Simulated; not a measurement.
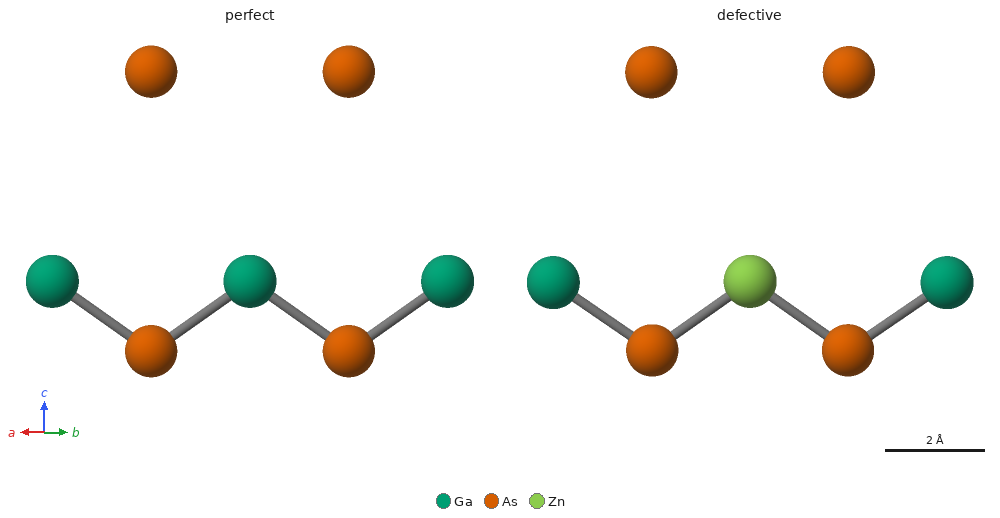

Left: perfect GaAs. Right: the same region with one point defect, after relaxing the atoms in a supercell of 128 sites. The picture is a ball-and-stick view of the atoms within 5.4 Å of one point, in a slice 3.4 Å thick across the line of sight, seen along [110].

All numbers below come from DFT, PBEsol, PAW, plane waves. (plane-wave cutoff 420 eV; k-point mesh 1 × 1 × 1; mesh shifted by (0.25, 0.25, 0.25); collinear spin) Fermi-Dirac smearing of 0.01 eV. The axes drawn are those of the host's conventional cell.

What kind of defect was made?

Answer. A gallium atom is replaced by zinc.

The charge state of the cell is 0.

How does the lattice respond?

Answer. In the host the Ga atom has 4 As at 2.45 Å; the Zn atom ends with 4 As at 2.42 to 2.43 Å. Of the host's atoms, an arsenic atom moves furthest from its site, by 0.04 Å. The cell ends without a net magnetic moment.

Cost: the PBEsol relaxation behind this (128 atoms in its input) needed 15 s (wall time) on one NVIDIA GB200 GPU, with 8 threads of Arm Neoverse V2. The machine was shared with other jobs. The program was a development build.
